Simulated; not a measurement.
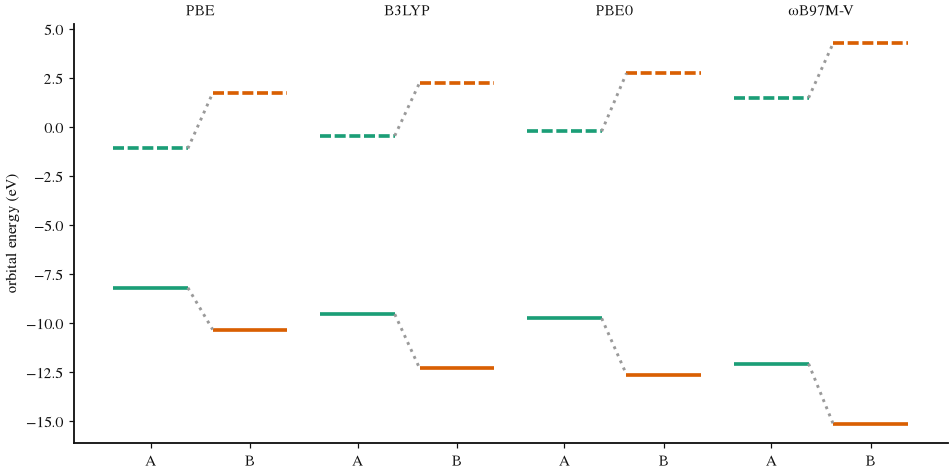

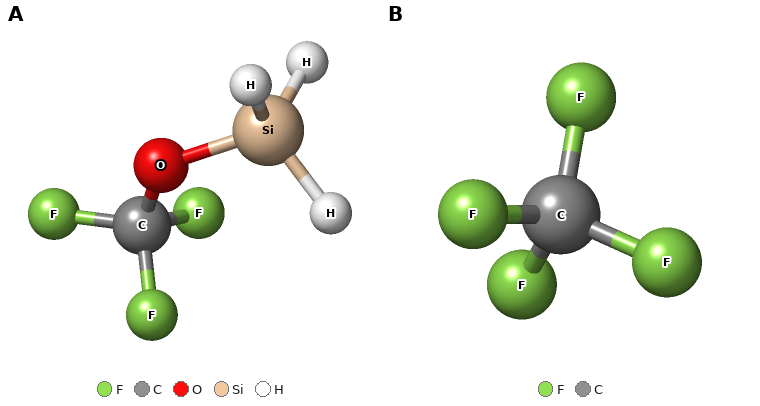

One change: A, CH₃F₃OSi (SMILES FC(F)(F)O[SiH3]), becomes B, CF₄ (SMILES FC(F)(F)F). SiH₃O (bound through O) on C is replaced by F. HOMO (solid) and LUMO (dashed) computed in def2-TZVPP at PBE0-D4/def2-TZVP geometries, both minima by their frequencies, gas phase. Empty levels above zero depend strongly on the basis.

### What does the change do to HOMO and LUMO?

PBE: the HOMO falls by 2.13 eV, the LUMO rises by 2.83 eV, and the separation goes from 7.10 to 12.06 eV. B3LYP: the HOMO falls by 2.76 eV, the LUMO rises by 2.70 eV, and the separation goes from 9.10 to 14.56 eV. PBE0: the HOMO falls by 2.87 eV, the LUMO rises by 2.97 eV, and the separation goes from 9.53 to 15.37 eV. ωB97M-V: the HOMO falls by 3.09 eV, the LUMO rises by 2.81 eV, and the separation goes from 13.55 to 19.46 eV.

### Do the functionals agree on the effect?

They agree on the direction for both levels; the HOMO shift lies between −3.09 and −2.13 eV and the LUMO shift between 2.70 and 2.97 eV, while the separations themselves differ by up to 7.4 eV between functionals.
